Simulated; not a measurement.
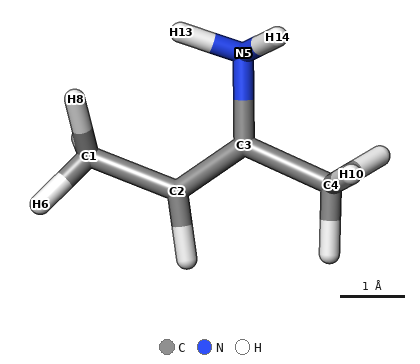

The starting structure (stick view, seen at a tilt; atoms are numbered from 1 in the order of the input). Bond lengths as drawn: C–C 1.34 to 1.53 Å, C–H 1.09 to 1.10 Å, C–N 1.45 Å and H–N 1.05 Å.

## C$_{4}$H$_{9}$N: molecular dynamics (part 1 of 4)

- system: C$_{4}$H$_{9}$N
- method: RKS PBE0-D4/STO-3G

It belongs to a series of runs on one base structure; here: dynamics from the start. Figures and captions count atoms from 1; the log counts them from 0 in places.

Input
```yaml
crystal:
  periodic: [false, false, false]
  atoms:
    - { symbol: C, position_ang: [-1.660439, -0.628672, 1.030566] }
    - { symbol: C, position_ang: [-0.177293, -0.572063, 0.715853] }
    - { symbol: C, position_ang: [0.381929, 0.120211, -0.292569] }
    - { symbol: C, position_ang: [1.886586, 0.122025, -0.548821] }
    - { symbol: "N", position_ang: [-0.372207, 0.834556, -1.297442] }
    - { symbol: H, position_ang: [-1.820539, -0.735748, 2.112383] }
    - { symbol: H, position_ang: [-2.15039, -1.484934, 0.53893] }
    - { symbol: H, position_ang: [-2.185568, 0.279617, 0.701707] }
    - { symbol: H, position_ang: [0.478983, -1.163881, 1.358295] }
    - { symbol: H, position_ang: [2.290678, 1.144967, -0.510912] }
    - { symbol: H, position_ang: [2.403159, -0.483901, 0.204256] }
    - { symbol: H, position_ang: [2.107381, -0.288239, -1.544959] }
    - { symbol: H, position_ang: [-1.313063, 1.092432, -0.916117] }
    - { symbol: H, position_ang: [0.117881, 1.734431, -1.522369] }
basis:
  gaussian: { orbitals: STO-3G }
hamiltonian:
  xc: pbe0
  dispersion: d4
md:
  timestep: 0.5
  n_steps: 166
  ensemble: nve
  temperature: 300.0
  initial_velocities: maxwell_boltzmann
  seed: 648737
```

Hardware: 1 thread of Intel Xeon @ 2.90GHz (Ice Lake), 64 GiB of memory available, shared host.

Launch command:
```bash
dft run input.yaml --threads 1 --pin off --max-ram 2048MiB --backend cpu --events-out ev --progress --plain --runs-dir out
```

Output
```
Engine: dft, x86_64-unknown-linux-gnu
Functional definition: PBE0
  parameter a = 0.25
  parameter kappa = 0.804
  parameter beta = 0.06672455060314922
  exchange = (1 - a)*pbe_x(kappa = kappa, mu = beta*pi^2/3) + a*exact_x
  correlation = pbe_c(beta = beta)
520 factors; integrals over basis functions are off by at most 1.1e-5 eV
mean field evaluation 1: about -5706.3618 eV, gradient 1.3e1 eV
mean field evaluation 2: about -5706.3738 eV, gradient 1.4e1 eV
mean field evaluation 4: about -5706.8783 eV, gradient 1.2e0 eV
mean field evaluation 8: about -5706.8049 eV, gradient 1.2e-2 eV
mean field -5706.80487227 eV, -209.7212108445 hartree, gradient 5.9e-5 eV, S^2 0.000000; 0 other end points of the search recorded, 0 dependent functions left out
the calculation of the forces begins
reference -5706.80489200 eV, -209.7212115696 hartree; 20, 20 occupied and 14, 14 virtual orbitals, 520 factors
md step     0: t =     0.00 fs  T =   300.0 K  F+E_penalty+E_count = -5707.01384393 eV  E_kin = 0.465336 eV  conserved = -5706.54850794 eV  (21 SCF iters)
these checks for a lower state are left out or cut short: starts, cluster_reference, orbital_swaps, neighbouring_geometries, increment
520 factors; integrals over basis functions are off by at most 1.1e-5 eV
mean field evaluation 16: about -5706.7902 eV, gradient 2.0e-1 eV
mean field -5706.79039134 eV, -209.7206786804 hartree, gradient 1.8e-5 eV, S^2 0.000000; 0 other end points of the search recorded, 0 dependent functions left out
the calculation of the forces begins
reference -5706.79041109 eV, -209.7206794060 hartree; 20, 20 occupied and 14, 14 virtual orbitals, 520 factors
md step     1: t =     0.50 fs  T =   290.8 K  F+E_penalty+E_count = -5706.99918523 eV  E_kin = 0.451060 eV  conserved = -5706.54812488 eV  (26 SCF iters)
[... from here on the SCF iterations and repeated set-up lines of each step are left out, up to the last step ...]
md step     2: t =     1.00 fs  T =   266.5 K  F+E_penalty+E_count = -5706.96060130 eV  E_kin = 0.413311 eV  conserved = -5706.54728984 eV  (26 SCF iters)
md step     3: t =     1.50 fs  T =   235.0 K  F+E_penalty+E_count = -5706.91092539 eV  E_kin = 0.364571 eV  conserved = -5706.54635411 eV  (26 SCF iters)
md step     4: t =     2.00 fs  T =   205.7 K  F+E_penalty+E_count = -5706.86467819 eV  E_kin = 0.318999 eV  conserved = -5706.54567933 eV  (26 SCF iters)
md step     5: t =     2.50 fs  T =   185.0 K  F+E_penalty+E_count = -5706.83242167 eV  E_kin = 0.286939 eV  conserved = -5706.54548219 eV  (26 SCF iters)
md step     6: t =     3.00 fs  T =   175.1 K  F+E_penalty+E_count = -5706.81734897 eV  E_kin = 0.271600 eV  conserved = -5706.54574922 eV  (26 SCF iters)
md step     7: t =     3.50 fs  T =   173.5 K  F+E_penalty+E_count = -5706.81540250 eV  E_kin = 0.269119 eV  conserved = -5706.54628392 eV  (26 SCF iters)
md step     8: t =     4.00 fs  T =   175.0 K  F+E_penalty+E_count = -5706.81827485 eV  E_kin = 0.271445 eV  conserved = -5706.54683020 eV  (26 SCF iters)
md step     9: t =     4.50 fs  T =   174.2 K  F+E_penalty+E_count = -5706.81744677 eV  E_kin = 0.270273 eV  conserved = -5706.54717421 eV  (26 SCF iters)
md step    10: t =     5.00 fs  T =   167.9 K  F+E_penalty+E_count = -5706.80765337 eV  E_kin = 0.260470 eV  conserved = -5706.54718338 eV  (26 SCF iters)
md step    11: t =     5.50 fs  T =   156.1 K  F+E_penalty+E_count = -5706.78902283 eV  E_kin = 0.242197 eV  conserved = -5706.54682547 eV  (26 SCF iters)
md step    12: t =     6.00 fs  T =   142.7 K  F+E_penalty+E_count = -5706.76748898 eV  E_kin = 0.221283 eV  conserved = -5706.54620580 eV  (27 SCF iters)
md step    13: t =     6.50 fs  T =   133.7 K  F+E_penalty+E_count = -5706.75295009 eV  E_kin = 0.207358 eV  conserved = -5706.54559165 eV  (27 SCF iters)
md step    14: t =     7.00 fs  T =   135.2 K  F+E_penalty+E_count = -5706.75498227 eV  E_kin = 0.209646 eV  conserved = -5706.54533615 eV  (20 SCF iters)
md step    15: t =     7.50 fs  T =   149.4 K  F+E_penalty+E_count = -5706.77744814 eV  E_kin = 0.231781 eV  conserved = -5706.54566679 eV  (20 SCF iters)
md step    16: t =     8.00 fs  T =   173.2 K  F+E_penalty+E_count = -5706.81517101 eV  E_kin = 0.268688 eV  conserved = -5706.54648312 eV  (22 SCF iters)
md step    17: t =     8.50 fs  T =   198.7 K  F+E_penalty+E_count = -5706.85554223 eV  E_kin = 0.308162 eV  conserved = -5706.54738070 eV  (27 SCF iters)
md step    18: t =     9.00 fs  T =   217.1 K  F+E_penalty+E_count = -5706.88462607 eV  E_kin = 0.336709 eV  conserved = -5706.54791679 eV  (27 SCF iters)
md step    19: t =     9.50 fs  T =   223.1 K  F+E_penalty+E_count = -5706.89387284 eV  E_kin = 0.345986 eV  conserved = -5706.54788711 eV  (27 SCF iters)
md step    20: t =    10.00 fs  T =   216.6 K  F+E_penalty+E_count = -5706.88332922 eV  E_kin = 0.335923 eV  conserved = -5706.54740574 eV  (26 SCF iters)
md step    21: t =    10.50 fs  T =   202.0 K  F+E_penalty+E_count = -5706.86003974 eV  E_kin = 0.313257 eV  conserved = -5706.54678319 eV  (26 SCF iters)
md step    22: t =    11.00 fs  T =   185.1 K  F+E_penalty+E_count = -5706.83341206 eV  E_kin = 0.287097 eV  conserved = -5706.54631524 eV  (26 SCF iters)
md step    23: t =    11.50 fs  T =   170.6 K  F+E_penalty+E_count = -5706.81068623 eV  E_kin = 0.264555 eV  conserved = -5706.54613114 eV  (26 SCF iters)
md step    24: t =    12.00 fs  T =   160.3 K  F+E_penalty+E_count = -5706.79483170 eV  E_kin = 0.248649 eV  conserved = -5706.54618307 eV  (26 SCF iters)
md step    25: t =    12.50 fs  T =   153.9 K  F+E_penalty+E_count = -5706.78513248 eV  E_kin = 0.238789 eV  conserved = -5706.54634316 eV  (26 SCF iters)
md step    26: t =    13.00 fs  T =   149.9 K  F+E_penalty+E_count = -5706.77908743 eV  E_kin = 0.232582 eV  conserved = -5706.54650520 eV  (26 SCF iters)
md step    27: t =    13.50 fs  T =   146.7 K  F+E_penalty+E_count = -5706.77410457 eV  E_kin = 0.227485 eV  conserved = -5706.54662003 eV  (26 SCF iters)
md step    28: t =    14.00 fs  T =   142.9 K  F+E_penalty+E_count = -5706.76837821 eV  E_kin = 0.221704 eV  conserved = -5706.54667385 eV  (26 SCF iters)
md step    29: t =    14.50 fs  T =   138.3 K  F+E_penalty+E_count = -5706.76119938 eV  E_kin = 0.214546 eV  conserved = -5706.54665327 eV  (26 SCF iters)
md step    30: t =    15.00 fs  T =   133.2 K  F+E_penalty+E_count = -5706.75318227 eV  E_kin = 0.206648 eV  conserved = -5706.54653400 eV  (26 SCF iters)
md step    31: t =    15.50 fs  T =   129.1 K  F+E_penalty+E_count = -5706.74653941 eV  E_kin = 0.200222 eV  conserved = -5706.54631707 eV  (26 SCF iters)
md step    32: t =    16.00 fs  T =   128.2 K  F+E_penalty+E_count = -5706.74489654 eV  E_kin = 0.198810 eV  conserved = -5706.54608636 eV  (26 SCF iters)
md step    33: t =    16.50 fs  T =   132.7 K  F+E_penalty+E_count = -5706.75187778 eV  E_kin = 0.205865 eV  conserved = -5706.54601235 eV  (22 SCF iters)
md step    34: t =    17.00 fs  T =   143.3 K  F+E_penalty+E_count = -5706.76855037 eV  E_kin = 0.222319 eV  conserved = -5706.54623134 eV  (27 SCF iters)
md step    35: t =    17.50 fs  T =   157.8 K  F+E_penalty+E_count = -5706.79151535 eV  E_kin = 0.244828 eV  conserved = -5706.54668745 eV  (26 SCF iters)
md step    36: t =    18.00 fs  T =   171.9 K  F+E_penalty+E_count = -5706.81383484 eV  E_kin = 0.266704 eV  conserved = -5706.54713076 eV  (26 SCF iters)
md step    37: t =    18.50 fs  T =   181.4 K  F+E_penalty+E_count = -5706.82871782 eV  E_kin = 0.281398 eV  conserved = -5706.54732022 eV  (27 SCF iters)
md step    38: t =    19.00 fs  T =   184.3 K  F+E_penalty+E_count = -5706.83306537 eV  E_kin = 0.285844 eV  conserved = -5706.54722166 eV  (27 SCF iters)
md step    39: t =    19.50 fs  T =   181.2 K  F+E_penalty+E_count = -5706.82804742 eV  E_kin = 0.281048 eV  conserved = -5706.54699908 eV  (26 SCF iters)
md step    40: t =    20.00 fs  T =   174.0 K  F+E_penalty+E_count = -5706.81679731 eV  E_kin = 0.269965 eV  conserved = -5706.54683270 eV  (26 SCF iters)
md step    41: t =    20.50 fs  T =   164.4 K  F+E_penalty+E_count = -5706.80177833 eV  E_kin = 0.255008 eV  conserved = -5706.54677065 eV  (26 SCF iters)
md step    42: t =    21.00 fs  T =   153.0 K  F+E_penalty+E_count = -5706.78401896 eV  E_kin = 0.237287 eV  conserved = -5706.54673150 eV  (26 SCF iters)
md step    43: t =    21.50 fs  T =   140.3 K  F+E_penalty+E_count = -5706.76422860 eV  E_kin = 0.217610 eV  conserved = -5706.54661879 eV  (26 SCF iters)
md step    44: t =    22.00 fs  T =   127.5 K  F+E_penalty+E_count = -5706.74419815 eV  E_kin = 0.197784 eV  conserved = -5706.54641437 eV  (26 SCF iters)
md step    45: t =    22.50 fs  T =   116.6 K  F+E_penalty+E_count = -5706.72706988 eV  E_kin = 0.180875 eV  conserved = -5706.54619488 eV  (26 SCF iters)
md step    46: t =    23.00 fs  T =   109.7 K  F+E_penalty+E_count = -5706.71619500 eV  E_kin = 0.170114 eV  conserved = -5706.54608081 eV  (26 SCF iters)
md step    47: t =    23.50 fs  T =   107.8 K  F+E_penalty+E_count = -5706.71332817 eV  E_kin = 0.167171 eV  conserved = -5706.54615743 eV  (20 SCF iters)
md step    48: t =    24.00 fs  T =   110.2 K  F+E_penalty+E_count = -5706.71737419 eV  E_kin = 0.170969 eV  conserved = -5706.54640500 eV  (26 SCF iters)
md step    49: t =    24.50 fs  T =   114.8 K  F+E_penalty+E_count = -5706.72472745 eV  E_kin = 0.178041 eV  conserved = -5706.54668670 eV  (26 SCF iters)
md step    50: t =    25.00 fs  T =   119.0 K  F+E_penalty+E_count = -5706.73133368 eV  E_kin = 0.184507 eV  conserved = -5706.54682716 eV  (26 SCF iters)
md step    51: t =    25.50 fs  T =   121.5 K  F+E_penalty+E_count = -5706.73527504 eV  E_kin = 0.188532 eV  conserved = -5706.54674327 eV  (23 SCF iters)
md step    52: t =    26.00 fs  T =   123.4 K  F+E_penalty+E_count = -5706.73797310 eV  E_kin = 0.191458 eV  conserved = -5706.54651481 eV  (26 SCF iters)
md step    53: t =    26.50 fs  T =   126.8 K  F+E_penalty+E_count = -5706.74300474 eV  E_kin = 0.196689 eV  conserved = -5706.54631607 eV  (26 SCF iters)
md step    54: t =    27.00 fs  T =   133.6 K  F+E_penalty+E_count = -5706.75352043 eV  E_kin = 0.207249 eV  conserved = -5706.54627171 eV  (26 SCF iters)
md step    55: t =    27.50 fs  T =   144.4 K  F+E_penalty+E_count = -5706.77031133 eV  E_kin = 0.223918 eV  conserved = -5706.54639287 eV  (26 SCF iters)
md step    56: t =    28.00 fs  T =   157.9 K  F+E_penalty+E_count = -5706.79149510 eV  E_kin = 0.244863 eV  conserved = -5706.54663161 eV  (26 SCF iters)
md step    57: t =    28.50 fs  T =   171.6 K  F+E_penalty+E_count = -5706.81317466 eV  E_kin = 0.266239 eV  conserved = -5706.54693521 eV  (26 SCF iters)
md step    58: t =    29.00 fs  T =   182.5 K  F+E_penalty+E_count = -5706.83033671 eV  E_kin = 0.283105 eV  conserved = -5706.54723123 eV  (26 SCF iters)
md step    59: t =    29.50 fs  T =   187.4 K  F+E_penalty+E_count = -5706.83810641 eV  E_kin = 0.290695 eV  conserved = -5706.54741156 eV  (26 SCF iters)
md step    60: t =    30.00 fs  T =   184.5 K  F+E_penalty+E_count = -5706.83348636 eV  E_kin = 0.286112 eV  conserved = -5706.54737466 eV  (26 SCF iters)
md step    61: t =    30.50 fs  T =   174.0 K  F+E_penalty+E_count = -5706.81693196 eV  E_kin = 0.269840 eV  conserved = -5706.54709150 eV  (26 SCF iters)
md step    62: t =    31.00 fs  T =   158.7 K  F+E_penalty+E_count = -5706.79278271 eV  E_kin = 0.246145 eV  conserved = -5706.54663798 eV  (26 SCF iters)
md step    63: t =    31.50 fs  T =   143.0 K  F+E_penalty+E_count = -5706.76805535 eV  E_kin = 0.221879 eV  conserved = -5706.54617598 eV  (26 SCF iters)
md step    64: t =    32.00 fs  T =   131.5 K  F+E_penalty+E_count = -5706.74990390 eV  E_kin = 0.204013 eV  conserved = -5706.54589132 eV  (20 SCF iters)
md step    65: t =    32.50 fs  T =   126.9 K  F+E_penalty+E_count = -5706.74273520 eV  E_kin = 0.196827 eV  conserved = -5706.54590832 eV  (20 SCF iters)
md step    66: t =    33.00 fs  T =   129.0 K  F+E_penalty+E_count = -5706.74631607 eV  E_kin = 0.200099 eV  conserved = -5706.54621731 eV  (26 SCF iters)
md step    67: t =    33.50 fs  T =   134.9 K  F+E_penalty+E_count = -5706.75596849 eV  E_kin = 0.209308 eV  conserved = -5706.54666023 eV  (26 SCF iters)
md step    68: t =    34.00 fs  T =   140.6 K  F+E_penalty+E_count = -5706.76503343 eV  E_kin = 0.218036 eV  conserved = -5706.54699712 eV  (26 SCF iters)
md step    69: t =    34.50 fs  T =   142.8 K  F+E_penalty+E_count = -5706.76855300 eV  E_kin = 0.221523 eV  conserved = -5706.54703009 eV  (26 SCF iters)
md step    70: t =    35.00 fs  T =   141.5 K  F+E_penalty+E_count = -5706.76625597 eV  E_kin = 0.219531 eV  conserved = -5706.54672475 eV  (22 SCF iters)
md step    71: t =    35.50 fs  T =   139.7 K  F+E_penalty+E_count = -5706.76301334 eV  E_kin = 0.216761 eV  conserved = -5706.54625254 eV  (26 SCF iters)
md step    72: t =    36.00 fs  T =   142.0 K  F+E_penalty+E_count = -5706.76618461 eV  E_kin = 0.220284 eV  conserved = -5706.54590084 eV  (26 SCF iters)
md step    73: t =    36.50 fs  T =   151.7 K  F+E_penalty+E_count = -5706.78124208 eV  E_kin = 0.235341 eV  conserved = -5706.54590121 eV  (26 SCF iters)
md step    74: t =    37.00 fs  T =   168.9 K  F+E_penalty+E_count = -5706.80830690 eV  E_kin = 0.262043 eV  conserved = -5706.54626367 eV  (26 SCF iters)
md step    75: t =    37.50 fs  T =   190.2 K  F+E_penalty+E_count = -5706.84178066 eV  E_kin = 0.294961 eV  conserved = -5706.54682011 eV  (26 SCF iters)
md step    76: t =    38.00 fs  T =   209.9 K  F+E_penalty+E_count = -5706.87293506 eV  E_kin = 0.325612 eV  conserved = -5706.54732282 eV  (26 SCF iters)
md step    77: t =    38.50 fs  T =   223.2 K  F+E_penalty+E_count = -5706.89373976 eV  E_kin = 0.346154 eV  conserved = -5706.54758565 eV  (26 SCF iters)
md step    78: t =    39.00 fs  T =   227.1 K  F+E_penalty+E_count = -5706.89984266 eV  E_kin = 0.352299 eV  conserved = -5706.54754329 eV  (26 SCF iters)
md step    79: t =    39.50 fs  T =   222.1 K  F+E_penalty+E_count = -5706.89170679 eV  E_kin = 0.344468 eV  conserved = -5706.54723909 eV  (26 SCF iters)
md step    80: t =    40.00 fs  T =   210.9 K  F+E_penalty+E_count = -5706.87398239 eV  E_kin = 0.327190 eV  conserved = -5706.54679232 eV  (26 SCF iters)
md step    81: t =    40.50 fs  T =   198.1 K  F+E_penalty+E_count = -5706.85360395 eV  E_kin = 0.307234 eV  conserved = -5706.54636949 eV  (26 SCF iters)
md step    82: t =    41.00 fs  T =   187.6 K  F+E_penalty+E_count = -5706.83715575 eV  E_kin = 0.291027 eV  conserved = -5706.54612879 eV  (26 SCF iters)
md step    83: t =    41.50 fs  T =   181.9 K  F+E_penalty+E_count = -5706.82834198 eV  E_kin = 0.282178 eV  conserved = -5706.54616386 eV  (26 SCF iters)
md step    84: t =    42.00 fs  T =   180.6 K  F+E_penalty+E_count = -5706.82658133 eV  E_kin = 0.280138 eV  conserved = -5706.54644363 eV  (26 SCF iters)
md step    85: t =    42.50 fs  T =   181.0 K  F+E_penalty+E_count = -5706.82753058 eV  E_kin = 0.280712 eV  conserved = -5706.54681875 eV  (26 SCF iters)
md step    86: t =    43.00 fs  T =   179.5 K  F+E_penalty+E_count = -5706.82543664 eV  E_kin = 0.278353 eV  conserved = -5706.54708407 eV  (26 SCF iters)
md step    87: t =    43.50 fs  T =   173.6 K  F+E_penalty+E_count = -5706.81633400 eV  E_kin = 0.269264 eV  conserved = -5706.54707027 eV  (23 SCF iters)
md step    88: t =    44.00 fs  T =   163.7 K  F+E_penalty+E_count = -5706.80062675 eV  E_kin = 0.253889 eV  conserved = -5706.54673766 eV  (26 SCF iters)
md step    89: t =    44.50 fs  T =   153.0 K  F+E_penalty+E_count = -5706.78360946 eV  E_kin = 0.237379 eV  conserved = -5706.54623081 eV  (26 SCF iters)
md step    90: t =    45.00 fs  T =   146.6 K  F+E_penalty+E_count = -5706.77315880 eV  E_kin = 0.227324 eV  conserved = -5706.54583523 eV  (26 SCF iters)
md step    91: t =    45.50 fs  T =   148.0 K  F+E_penalty+E_count = -5706.77536071 eV  E_kin = 0.229549 eV  conserved = -5706.54581188 eV  (26 SCF iters)
md step    92: t =    46.00 fs  T =   157.6 K  F+E_penalty+E_count = -5706.79060025 eV  E_kin = 0.244396 eV  conserved = -5706.54620437 eV  (26 SCF iters)
md step    93: t =    46.50 fs  T =   171.6 K  F+E_penalty+E_count = -5706.81292673 eV  E_kin = 0.266135 eV  conserved = -5706.54679181 eV  (26 SCF iters)
md step    94: t =    47.00 fs  T =   184.4 K  F+E_penalty+E_count = -5706.83334880 eV  E_kin = 0.286101 eV  conserved = -5706.54724734 eV  (26 SCF iters)
md step    95: t =    47.50 fs  T =   191.7 K  F+E_penalty+E_count = -5706.84475087 eV  E_kin = 0.297390 eV  conserved = -5706.54736129 eV  (26 SCF iters)
md step    96: t =    48.00 fs  T =   192.1 K  F+E_penalty+E_count = -5706.84514137 eV  E_kin = 0.297996 eV  conserved = -5706.54714558 eV  (26 SCF iters)
md step    97: t =    48.50 fs  T =   187.5 K  F+E_penalty+E_count = -5706.83760757 eV  E_kin = 0.290834 eV  conserved = -5706.54677351 eV  (26 SCF iters)
```

Time and hardware: the PBE0-D4/STO-3G dynamics run behind this (14 atoms in its input) needed 5.9 min (wall time) on one thread of Intel Xeon Platinum 8375C (Ice Lake). The machine was shared, and the program was a development build.
